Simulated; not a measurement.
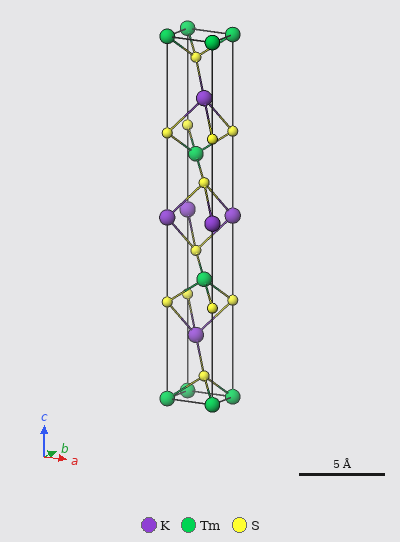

Figure 1. The structure as given in the input (ball-and-stick view of the cell 3 times as large as that of the calculation, set on its symmetry axes, seen slightly off an axis). Near neighbours in the crystal (not all of them lie inside the picture): K has 6 S at 3.17 Å; Tm has 6 S at 2.72 Å; S has 3 K at 3.17 Å and 3 Tm at 2.72 Å.

## Single-point calculation, with input and output: KTmS$_{2}$

System: KTmS$_{2}$ (R-3m, 4 atoms in the cell).
Method: DFT LDA+U, spin-orbit coupling, plane waves, PAW, Ueff = 4 eV on Tm atom 2 f.

The structure was built on a prototype by a generator; it need not be a known phase. The run did not end well. It belongs to a series of runs on one base structure; here: random orbitals: pairs, high filling.

**Input file**
```yaml
crystal:
  lattice:
    - [1.99381248, 1.15112817, 7.23830013]
    - [-1.99381248, 1.15112817, 7.23830013]
    - [0.0, -2.30225634, 7.23830013]
  atoms:
    - { symbol: K, position: [0.5, 0.5, 0.5] }
    - { symbol: Tm, position: [0.0, 0.0, 0.0], spin: 2.0, spin_axis: [0.57735, 0.57735, 0.57735] }
    - { symbol: S, position: [0.2667, 0.2667, 0.2667] }
    - { symbol: S, position: [0.7333, 0.7333, 0.7333] }
basis:
  ecutwfc: 420
  ecutrho_ratio: 4
kpoints:
  mp_grid: { grid: [6, 6, 6] }
hamiltonian:
  xc: lda
  hubbard:
    sites:
      - { site: 1, l: f, u_eff: 4.0, starting_ns: [{ occupation_matrix: s1 }] }
    occupation_matrices:
      s1:
        spinor_matrix:
          - [[0.92015, 0.0], [0.0, 0.0], [0.0, -0.08673], [0.0, 0.0], [0.0, 0.0], [0.0, 0.0], [0.0, 0.0], [0.06809, -0.06809], [0.0, 0.0], [0.11848, 0.11848], [0.0, 0.0], [0.0, 0.0], [0.0, 0.0], [0.0, 0.0]]
          - [[0.0, 0.0], [0.97, 0.0], [0.0, 0.0], [0.0, 0.0], [0.0, 0.0], [0.0, 0.0], [0.0, 0.0], [0.0, 0.0], [0.0, 0.0], [0.0, 0.0], [0.0, 0.0], [0.0, 0.0], [0.0, 0.0], [0.0, 0.0]]
          - [[0.0, 0.08673], [0.0, 0.0], [0.81909, 0.0], [0.0, 0.0], [0.0, 0.0], [0.0, 0.0], [0.0, 0.0], [-0.11848, -0.11848], [0.0, 0.0], [0.20615, -0.20615], [0.0, 0.0], [0.0, 0.0], [0.0, 0.0], [0.0, 0.0]]
          - [[0.0, 0.0], [0.0, 0.0], [0.0, 0.0], [0.76924, 0.0], [0.0, 0.0], [0.0, 0.0], [0.0, 0.0], [0.0, 0.0], [0.0, 0.0], [0.0, 0.0], [0.27424, -0.27424], [0.0, 0.0], [0.0, 0.0], [0.0, 0.0]]
          - [[0.0, 0.0], [0.0, 0.0], [0.0, 0.0], [0.0, 0.0], [0.97, 0.0], [0.0, 0.0], [0.0, 0.0], [0.0, 0.0], [0.0, 0.0], [0.0, 0.0], [0.0, 0.0], [0.0, 0.0], [0.0, 0.0], [0.0, 0.0]]
          - [[0.0, 0.0], [0.0, 0.0], [0.0, 0.0], [0.0, 0.0], [0.0, 0.0], [0.97, 0.0], [0.0, 0.0], [0.0, 0.0], [0.0, 0.0], [0.0, 0.0], [0.0, 0.0], [0.0, 0.0], [0.0, 0.0], [0.0, 0.0]]
          - [[0.0, 0.0], [0.0, 0.0], [0.0, 0.0], [0.0, 0.0], [0.0, 0.0], [0.0, 0.0], [0.97, 0.0], [0.0, 0.0], [0.0, 0.0], [0.0, 0.0], [0.0, 0.0], [0.0, 0.0], [0.0, 0.0], [0.0, 0.0]]
          - [[0.06809, 0.06809], [0.0, 0.0], [-0.11848, 0.11848], [0.0, 0.0], [0.0, 0.0], [0.0, 0.0], [0.0, 0.0], [0.78397, 0.0], [0.0, 0.0], [0.0, -0.32369], [0.0, 0.0], [0.0, 0.0], [0.0, 0.0], [0.0, 0.0]]
          - [[0.0, 0.0], [0.0, 0.0], [0.0, 0.0], [0.0, 0.0], [0.0, 0.0], [0.0, 0.0], [0.0, 0.0], [0.0, 0.0], [0.97, 0.0], [0.0, 0.0], [0.0, 0.0], [0.0, 0.0], [0.0, 0.0], [0.0, 0.0]]
          - [[0.11848, -0.11848], [0.0, 0.0], [0.20615, 0.20615], [0.0, 0.0], [0.0, 0.0], [0.0, 0.0], [0.0, 0.0], [0.0, 0.32369], [0.0, 0.0], [0.40679, 0.0], [0.0, 0.0], [0.0, 0.0], [0.0, 0.0], [0.0, 0.0]]
          - [[0.0, 0.0], [0.0, 0.0], [0.0, 0.0], [0.27424, 0.27424], [0.0, 0.0], [0.0, 0.0], [0.0, 0.0], [0.0, 0.0], [0.0, 0.0], [0.0, 0.0], [0.22076, 0.0], [0.0, 0.0], [0.0, 0.0], [0.0, 0.0]]
          - [[0.0, 0.0], [0.0, 0.0], [0.0, 0.0], [0.0, 0.0], [0.0, 0.0], [0.0, 0.0], [0.0, 0.0], [0.0, 0.0], [0.0, 0.0], [0.0, 0.0], [0.0, 0.0], [0.97, 0.0], [0.0, 0.0], [0.0, 0.0]]
          - [[0.0, 0.0], [0.0, 0.0], [0.0, 0.0], [0.0, 0.0], [0.0, 0.0], [0.0, 0.0], [0.0, 0.0], [0.0, 0.0], [0.0, 0.0], [0.0, 0.0], [0.0, 0.0], [0.0, 0.0], [0.97, 0.0], [0.0, 0.0]]
          - [[0.0, 0.0], [0.0, 0.0], [0.0, 0.0], [0.0, 0.0], [0.0, 0.0], [0.0, 0.0], [0.0, 0.0], [0.0, 0.0], [0.0, 0.0], [0.0, 0.0], [0.0, 0.0], [0.0, 0.0], [0.0, 0.0], [0.97, 0.0]]
    ns_hold: { iters: 5 }
scf:
  occupations: { method: gaussian, width: 0.05 }
  lower_state_search: "off"
  max_iter: 150
output:
  forces: true
  stress: true
  eigenvalues: true
  populations: true
  hubbard: { sites: [{ site: 1, l: f }] }
magnetization:
  noncollinear: true
  spin_orbit: true
```

Machine: 4 threads of Arm Neoverse V2, 24 GiB of memory available, shared host.

Command:
```bash
dft run input.yaml --threads 4 --pin off --max-ram 6144MiB --backend cpu --events-out ev --progress --plain --runs-dir out
```

**What the program printed**
```
Warning: output.stress: scf.convergence.dr2_threshold = 1e-7 eV (the SCF's general default) is looser than the 4e-10 eV advised for a printed stress (1e-10 eV for each atom of the cell: 4). What an SCF threshold leaves in a stress goes as its square root, and in the free energy as the threshold itself, and one threshold admits the most on a small cell: of the crystals measured, under no hybrid functional and no lock of the moments, on runs that ended without the residual-converged pass, on stresses that held no estimate of that error, the worst erred by over 100 MPa in a component at 1e-7 eV an atom and by under 5 at 1e-10. Set scf.convergence.dr2_threshold to 4e-10 eV or tighter. The threshold is an SCF's pass mark: one that does not reach it within its budget of iterations ends unconverged, or closes short of it on a stop that the run arms, and scf.convergence.dr2_threshold's page says what that costs each kind of run
basis.fft_grid_basis auto: the FFT boxes are laid along the combinations [[1, 0, -1], [0, 1, -1], [0, 0, 1]] of the cell's own vectors, 3.988, 3.988 and 7.596 Å long. The dense box has 27×27×54 points. Along the cell's own vectors, as sized, it would have 54×54×54, 4.00 times as many. basis.fft_grid_basis: typed keeps the cell's own vectors: state it where this run's energies or levels are differenced outside the engine with another run's, or held beside a run that keeps those vectors.
K: projections on atomic orbitals take those of the free atom [Ne] 3s2 3p6 4s1, of charge +0.00 (hamiltonian.pseudopotentials.projection_atoms); the dataset's partial waves leave at most 5.3e-11 of an orbital's norm unspanned inside its sphere
Tm: projections on atomic orbitals take those of the free atom [Kr 4d10] 4f13 5s2 5p6 5d0 6s2, of charge +0.00 (hamiltonian.pseudopotentials.projection_atoms); the dataset's partial waves leave at most 2.3e-4 of an orbital's norm unspanned inside its sphere
S: projections on atomic orbitals take those of the free atom [Ne] 3s2 3p4, of charge +0.00 (hamiltonian.pseudopotentials.projection_atoms); the dataset's partial waves leave at most 1.5e-11 of an orbital's norm unspanned inside its sphere
Engine: dft, aarch64-unknown-linux-gnu
Pseudopotentials: kind: paw_fr
Pseudopotential: K, paw_fr, valence charge 9, recommended cutoff 420 eV (normal), K.paw#standard-fr
Pseudopotential: Tm, paw_fr, valence charge 23, recommended cutoff 420 eV (normal), Tm.paw#standard-fr
Pseudopotential: S, paw_fr, valence charge 6, recommended cutoff 420 eV (normal), S.paw#standard-fr
Functional definition: SPW92
  exchange = slater_x
  correlation = pw_c
Crystal: 4 atoms, lattice volume = 99.677 Å³
Basis set: ecut = 420 eV, 1987 PW (Γ), FFT grids on a1−a3, a2−a3, a3
Bands: 54, of which v1, the nominal top of the filled ones, is band 44 counted from 1 (43 counted from 0)
Symmetry: 2 space group operations
Magnetic group: BNS 2.4 (UNI 4), of the structure as read, at distance tolerance 4.6e-5 Å
k-points: 112 of 216
Projection manifold: j_resolved (fully-relativistic pseudo-atomic orbitals)
Non-local potential: K, projectors of the file, l = 0: 3, l = 1: 4, l = 2: 4
Non-local potential: Tm, projectors of the file, l = 0: 3, l = 1: 4, l = 2: 4, l = 3: 6
Non-local potential: S, projectors of the file, l = 0: 2, l = 1: 4, l = 2: 4
PAW form: soft (Blöchl's): semilocal exchange-correlation on the pseudo side does not see the compensation charge
PAW frozen core: K, regenerated for the run's functional, and the local potential with it (the file was generated under x = pbe(κ = 0.804, μ = 0.2195149727645171), c = pbe(β = 0.06672455060314922))
PAW frozen core: Tm, regenerated for the run's functional, and the local potential with it (the file was generated under x = pbe(κ = 0.804, μ = 0.2195149727645171), c = pbe(β = 0.06672455060314922))
PAW frozen core: S, regenerated for the run's functional, and the local potential with it (the file was generated under x = pbe(κ = 0.804, μ = 0.2195149727645171), c = pbe(β = 0.06672455060314922))
PAW one-centre angular grid: K, 110 points (default); XC on 64 Gauss nodes
PAW one-centre angular grid: Tm, 590 points (default); XC on 64 Gauss nodes
PAW one-centre angular grid: S, 110 points (default); XC on 64 Gauss nodes
Initial density: superposition of atomic densities (chi_scale 0.1, normalization cell, long waves kept (reshape's long-wave potential 0.07 eV rms))
Starting moments: Σ|m| = 2 μB on 1 of 4 sites
Initial wavefunctions: pseudopotential atomic-orbital guess
Functional: x = slater, c = lda
iter 1 solved again at ethr=2.83e-3 eV; its pass at ethr=3.10e-3 eV (dr2=1.25e0 eV) is discarded
SCF iter   1: F=—  HF=-15938.070801 eV  |F-HF|=—  |Δ(HF+E_count)|=         —  Δρ=5.94e-2  dr2=1.25e0  dr2_m=1.73e0  ethr=2.83e-3  |M|=1.97e0 ∫|m|=2.00e0 μB  |m|>n=0.0e0 m-floor=0.0e0 τ_xc=6.7e-18  β_m=1.00  ⟨swp⟩=1.4  Hψ=38405  notcnv=0
preconditioner: auto → Resta (q_TF=auto, 2.381 Å⁻¹)  ε∞=5.3  [insulator: Δε(μ)=0.226 eV  Ē_g=11.087 eV  σ=0.050 eV  W_gap=1.00  n_scr=28 (ndim 8)  ℏωp=22.9 eV  f_vac=0.000  D(μ)=0.00/eV (n_scr^D=0)  ε∞_Penn≈5.3]
spin=Noncollinear: Resta preconditioning applied to the charge; magnetization (m_x, m_y, m_z) channels mix plain (no charge-response kernel on spin).
SCF iter   2: F=—  HF=-15937.684229 eV  |F-HF|=—  |Δ(HF+E_count)|=   3.87e-1  Δρ=5.80e-2  dr2=3.66e0  dr2_m=1.12e0  ethr=2.83e-3  |M|=1.46e0 ∫|m|=1.48e0 μB  |m|>n=0.0e0 m-floor=0.0e0 τ_xc=3.5e-17  β_m=0.30  ⟨swp⟩=3.3  Hψ=14161  notcnv=0  defer=17
preconditioner: auto → Kerker (q_TF=auto, 2.381 Å⁻¹)  [metal: Δε(μ)=0.002 eV  Ē_g=11.154 eV  σ=0.050 eV  W_gap=0.02  n_scr=28 (ndim 8)  ℏωp=22.9 eV  f_vac=0.000  D(μ)=9.07/eV (n_scr^D=110)]
spin=Noncollinear: Kerker preconditioning applied to the charge; magnetization (m_x, m_y, m_z) channels mix plain (no charge-response kernel on spin).
SCF iter   3: F=—  HF=-15937.867973 eV  |F-HF|=—  |Δ(HF+E_count)|=   1.84e-1  Δρ=4.50e-2  dr2=1.08e0  dr2_m=2.05e-1  ethr=2.83e-3  |M|=1.97e0 ∫|m|=1.99e0 μB  |m|>n=0.0e0 m-floor=0.0e0 τ_xc=1.9e-17  β_m=1.00  ⟨swp⟩=3.4  Hψ=11051  notcnv=0  defer=396
SCF iter   4: F=—  HF=-15937.753601 eV  |F-HF|=—  |Δ(HF+E_count)|=   1.14e-1  Δρ=3.21e-2  dr2=8.31e-1  dr2_m=1.48e-2  ethr=2.46e-3  |M|=1.96e0 ∫|m|=1.99e0 μB  |m|>n=0.0e0 m-floor=0.0e0 τ_xc=2.1e-17  β_m=1.00  ⟨swp⟩=3.0  Hψ=11292  notcnv=0  defer=593
SCF iter   5: F=—  HF=-15937.760336 eV  |F-HF|=—  |Δ(HF+E_count)|=   6.74e-3  Δρ=1.47e-2  dr2=1.98e-1  dr2_m=1.03e-2  ethr=1.89e-3  |M|=1.96e0 ∫|m|=1.98e0 μB  |m|>n=0.0e0 m-floor=0.0e0 τ_xc=1.1e-17  β_m=0.30  ⟨swp⟩=3.0  Hψ=9026  notcnv=0  defer=593
SCF iter   6: F=—  HF=-15937.819122 eV  |F-HF|=—  |Δ(HF+E_count)|=   5.88e-2  Δρ=1.17e-2  dr2=1.30e-1  dr2_m=6.34e-3  ethr=4.51e-4  |M|=1.96e0 ∫|m|=1.98e0 μB  |m|>n=0.0e0 m-floor=0.0e0 τ_xc=6.3e-18  β_m=0.30  ⟨swp⟩=3.5  Hψ=12851  notcnv=0  defer=372
Mixer restart at iter 6: flushing history
SCF iter   7: F=—  HF=-15937.937165 eV  |F-HF|=—  |Δ(HF+E_count)|=         —  Δρ=1.09e-2  dr2=1.17e-2  dr2_m=6.01e-2  ethr=2.96e-4  |M|=1.90e0 ∫|m|=1.91e0 μB  |m|>n=0.0e0 m-floor=0.0e0 τ_xc=3.9e-18  β_m=0.30  ⟨swp⟩=3.2  Hψ=10913  notcnv=0  defer=372
SCF iter   8: F=—  HF=-15938.043544 eV  |F-HF|=—  |Δ(HF+E_count)|=   1.06e-1  Δρ=1.01e-2  dr2=5.16e-3  dr2_m=4.67e-2  ethr=2.65e-5  |M|=1.89e0 ∫|m|=1.90e0 μB  |m|>n=0.0e0 m-floor=0.0e0 τ_xc=2.2e-18  β_m=0.30  ⟨swp⟩=2.2  Hψ=12290  notcnv=0  defer=359
SCF iter   9: F=—  HF=-15938.118899 eV  |F-HF|=—  |Δ(HF+E_count)|=   7.54e-2  Δρ=9.55e-3  dr2=1.06e-3  dr2_m=4.08e-2  ethr=1.17e-5  |M|=1.87e0 ∫|m|=1.89e0 μB  |m|>n=0.0e0 m-floor=0.0e0 τ_xc=1.4e-18  β_m=0.30  ⟨swp⟩=2.0  Hψ=10897  notcnv=0  defer=359
SCF iter  10: F=—  HF=-15938.180582 eV  |F-HF|=—  |Δ(HF+E_count)|=   6.17e-2  Δρ=8.65e-3  dr2=8.89e-4  dr2_m=3.32e-2  ethr=2.41e-6  |M|=1.87e0 ∫|m|=1.89e0 μB  |m|>n=0.0e0 m-floor=0.0e0 τ_xc=9.7e-19  β_m=0.30  ⟨swp⟩=2.1  Hψ=10853  notcnv=0  defer=359
SCF iter  11: F=—  HF=-15938.238152 eV  |F-HF|=—  |Δ(HF+E_count)|=   5.76e-2  Δρ=1.07e-2  dr2=2.00e-2  dr2_m=5.28e-2  ethr=2.02e-6  |M|=1.82e0 ∫|m|=1.84e0 μB  |m|>n=0.0e0 m-floor=0.0e0 τ_xc=6.9e-19  β_m=0.30  ⟨swp⟩=2.1  Hψ=12237  notcnv=0  defer=353
SCF iter  12: F=—  HF=-15938.291465 eV  |F-HF|=—  |Δ(HF+E_count)|=   5.33e-2  Δρ=1.07e-2  dr2=3.63e-2  dr2_m=5.33e-2  ethr=2.02e-6  |M|=1.79e0 ∫|m|=1.81e0 μB  |m|>n=0.0e0 m-floor=0.0e0 τ_xc=5.5e-19  β_m=0.30  ⟨swp⟩=2.0  Hψ=10790  notcnv=0  defer=353
SCF iter  13: F=—  HF=-15938.339501 eV  |F-HF|=—  |Δ(HF+E_count)|=   4.80e-2  Δρ=1.06e-2  dr2=6.14e-2  dr2_m=5.43e-2  ethr=2.02e-6  |M|=1.75e0 ∫|m|=1.78e0 μB  |m|>n=0.0e0 m-floor=0.0e0 τ_xc=4.5e-19  β_m=0.30  ⟨swp⟩=2.0  Hψ=10840  notcnv=0  defer=353
```

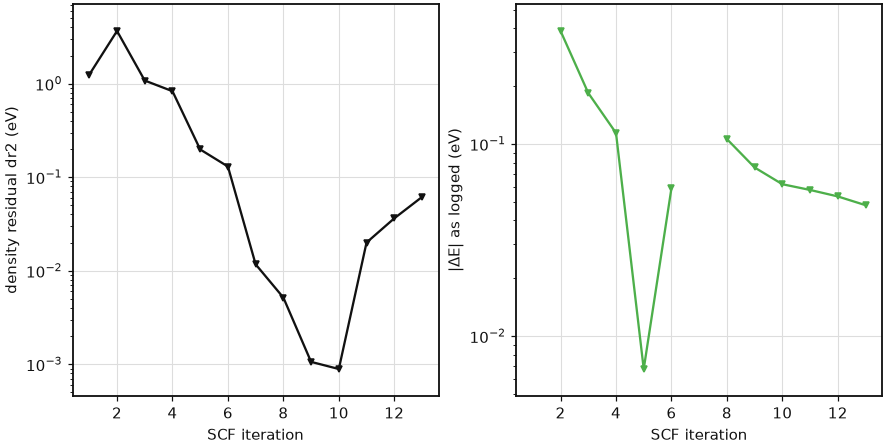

Figure 2. Convergence of the self-consistent field: density residual dr2 and size of the energy change against the SCF iteration. The run ended after 13 iterations.

```
Error: SIGTERM received: cancelled by the caller after 13 completed SCF iterations
```

**What the run reported**

| quantity | value |
| --- | --- |
| outcome | stopped at the time limit |
| space group (tolerance 0.01 Å) | R-3m (166) |
| wall time | 49 s (CPU time 3.2 min) |
| peak memory | 1.9 GiB |

The run was cut off by its time limit, so the output is incomplete. Warnings of the run: the SCF threshold is looser than advised for the printed stress.
